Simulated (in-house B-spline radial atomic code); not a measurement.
RPA and GW calculation for Hs⁺

Hs⁺, configuration [Rn] 5f14 6d5 7s2. Computed at this level: RPA, second-order and SOSEX correlation energies and G0W0 (contour deformation) on a scalar-relativistic (spin-free one-electron X2C) mean field, all electrons, B-spline basis (in-house B-spline radial atomic code).

### Results in brief

| quantity | value |
| --- | --- |
| outcome | converged |
| mean-field total energy | −42612.57697 hartree |
| total energy with exact exchange alone | −42600.86643 hartree |
| exact exchange energy | −652.27963 hartree |
| RPA correlation, extrapolated in the angular momentum of the empty orbitals | −10.38657 hartree |
| RPA correlation, as summed | −10.04460 hartree |
| direct second-order term | −11.90650 hartree |
| second-order exchange term | 2.87388 hartree |
| SOSEX term | 2.69661 hartree |
| hardware | 1 CPU thread, shared host |
| wall time | 28 s |

### Remarks

To bear in mind: spin-orbit coupling, Breit and QED terms are absent.

### Input
```
Z = 108
electrons = 107.0
configuration = [Rn] 5f14 6d5 7s2
hamiltonian = x2c
method = tpss,tpss
lmax = 9
rms_radius = 5.966643181944908
spin_polarised = True
box_radius = 23.78
intervals = 69
ion_configuration = [Rn] 5f14 6d5 7s1
```

Launched within a batch (the task file carries these settings):
```bash
python <driver script> task.json out
```

The program writes its results to a structured record and prints no log; tables and figures of this report are taken from that record.

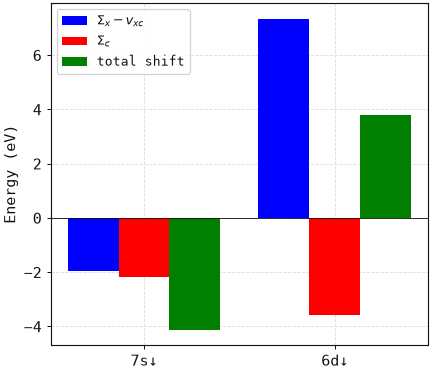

**Figure 1.** Parts of the G₀W₀ correction to each level for Hs⁺ ([Rn] 5f¹⁴ 6d⁵ 7s²). All-electron spherical atom, scalar X2C, TPSS start, no spin-orbit coupling, Breit or QED terms; computed with a B-spline radial code. The quasi-particle equation is solved at full frequency; levels of low quasi-particle weight Z are left out. Σ columns are in eV, and Σc holds an estimate for the angular momenta beyond the basis. G₀W₀ moves the highest occupied level, 7s↓, from −13.92 to −18.05 eV (renormalisation factor Z = 0.91). The empty level 6d↓ goes from −12.05 to −8.26 eV.

```
Level  Mean field (eV)  Σx − vxc (eV)  Σc (eV)     Z  G₀W₀ (eV)
  7s↓           −13.92          −1.94    −2.19  0.91     −18.05
  6d↓           −12.05           7.35    −3.56  0.72      −8.26
```

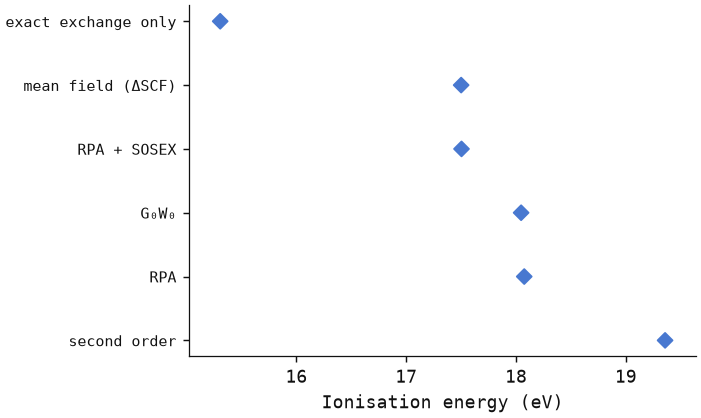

**Figure 2.** The ionisation energy of Hs⁺ ([Rn] 5f¹⁴ 6d⁵ 7s² → [Rn] 5f¹⁴ 6d⁵ 7s) across levels of theory. Differences of total energies, each species on its own start, beside the G₀W₀ level. The values run from 15.31 eV (exact exchange only) to 19.36 eV (second order).

```tsv
Method	Ionisation energy (eV)
mean field (ΔSCF)	17.50
exact exchange only	15.31
second order	19.36
RPA	18.07
RPA + SOSEX	17.50
G₀W₀	18.05
```
